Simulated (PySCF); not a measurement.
**EPR calculation of C₂H₈OSi₂**

System: C₂H₈OSi₂, multiplicity 3, SMILES CO[Si]C[SiH3].
Method: UKS B3LYP, IGLO-III on C O Si, pcH-1 on H, non-relativistic, mean-field spin-orbit, GIAO (PySCF 2.14.0).

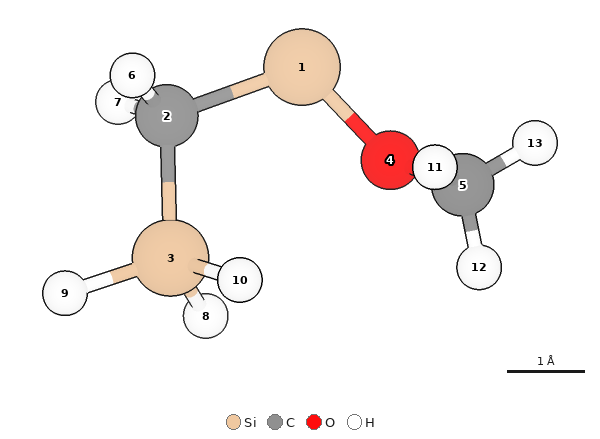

Figure 1. The input geometry (ball-and-stick view, seen at a tilt; atoms are numbered from 1 in the order of the input). Bond lengths as drawn: C–H 1.10 Å, C–O 1.40 Å, C–Si 1.89 to 1.90 Å, H–Si 1.49 to 1.50 Å and O–Si 1.68 Å.

The input:
```
{"job": {"kind": "epr"}, "charge": 0, "multiplicity": 3}
Si     1.429653     0.934563    -0.146084
C      0.372931     1.017488     1.434491
Si    -1.281554     0.153203     1.138320
O      0.617590     0.290677    -1.466949
C      0.782482    -0.988062    -2.021253
H      0.899853     0.525321     2.268309
H      0.188238     2.065767     1.722202
H     -2.085689     0.887378     0.119694
H     -2.050270     0.120087     2.422555
H     -1.066414    -1.253570     0.684573
H      1.084833    -1.737467    -1.267931
H     -0.176158    -1.302776    -2.463173
H      1.540448    -0.976054    -2.822986
```

The first line tells a small driver script what to run in PySCF; the rest is the geometry in Å.

Run as:
```bash
OMP_NUM_THREADS=1 python <driver script> task.json out
```

Output:
```
UKS, coarse grid
  cycle   1  E = -735.16971444  |g| = 5.61e-01
  cycle   2  E = -734.65317238  |g| = 1.23e+00
  cycle   3  E = -735.27474100  |g| = 1.67e-01
  cycle   4  E = -735.28430673  |g| = 8.65e-02
  cycle   5  E = -735.28811058  |g| = 1.41e-02
  cycle   6  E = -735.28822319  |g| = 4.04e-03
  cycle   7  E = -735.28823636  |g| = 1.34e-03
  cycle   8  E = -735.28823716  |g| = 5.05e-04
UKS, final grid
  cycle   1  E = -735.28828039  |g| = 7.80e-04
  cycle   2  E = -735.28827976  |g| = 1.55e-03
  cycle   3  E = -735.28828065  |g| = 1.10e-04
  cycle   4  E = -735.28828066  |g| = 3.29e-05
  cycle   5  E = -735.28828066  |g| = 1.89e-05
E = -735.28828066 Eh   <S^2> = 2.0025 (exact 2.0000)
g shifts (ppm)      1          2          3
  rmc          -157       -157       -157
  gc             31         19         60
  oz_so       -2105       -437        570
  total       -2231       -575        473
hyperfine (MHz)  atom isotope    a_iso     a_fc   dipolar eigenvalues
    0  29Si    -505.98    -507.40    -77.05     -0.11     77.16
    1   13C      54.24      54.25    -10.17     -8.44     18.61
    2  29Si      -3.71      -3.73     -3.30      1.39      1.91
    3   17O     -30.77     -30.73    -18.48      4.74     13.75
    4   13C      22.63      22.63     -1.55     -1.31      2.85
    5    1H      15.84      15.84     -6.46     -1.36      7.82
    6    1H      20.27      20.27     -6.55     -1.31      7.86
    7    1H      -0.76      -0.77     -1.47     -0.91      2.38
    8    1H      10.70      10.70     -1.11     -0.60      1.71
    9    1H      -0.91      -0.91     -1.60     -0.98      2.58
   10    1H      -1.23      -1.23     -3.35     -1.08      4.43
   11    1H       5.86       5.86     -1.97     -1.32      3.29
   12    1H       1.95       1.95     -2.25     -1.68      3.93
zero-field splitting (cm-1)  D = -0.4133  E = -0.0414  (spin-spin -0.1574, spin-orbit -0.5536)
```

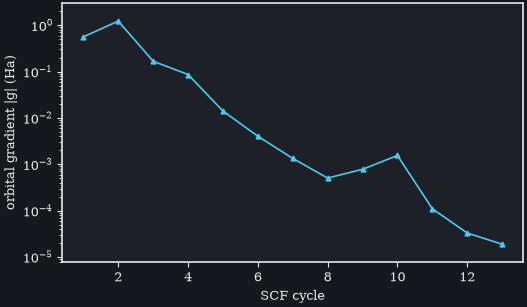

Figure 2. Convergence of the self-consistent field: orbital gradient |g| against the SCF cycle. All cycles printed in the log are drawn one after another.

Summary:

```json
{"quantity": "outcome", "value": "converged"}
{"quantity": "total energy", "value": "−735.288281 hartree"}
{"quantity": "⟨S²⟩", "value": "2.003"}
{"quantity": "isotropic g", "value": "2.0015"}
{"quantity": "hardware", "value": "1 CPU thread, shared host"}
{"quantity": "wall time", "value": "94 s"}
{"quantity": "peak memory", "value": "0.99 GiB"}
```

Hardware used: one thread of Arm Neoverse V1. The machine was shared with other jobs.
